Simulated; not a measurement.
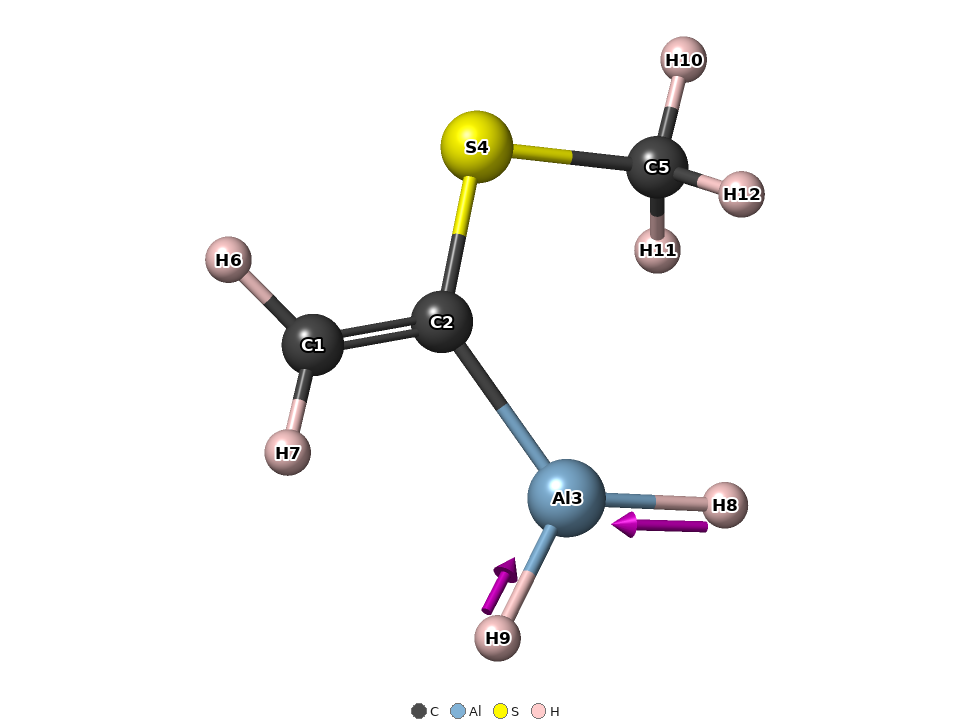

The arrows show one normal mode. Harmonic vibrations computed with RKS PBE0-D4/def2-TZVP at a stationary point of the same level.

### Describe the motion.

Mostly in-phase stretching of 2 Al–H bonds.

### Estimate its harmonic wavenumber.

1924 cm⁻¹; it is mode 24 of 30 counted from the lowest.

The PBE0-D4/def2-TZVP vibrational analysis behind this (12 atoms in its input) took 3.4 min (wall time) on 4 threads (processor not recorded). The program was a development build.
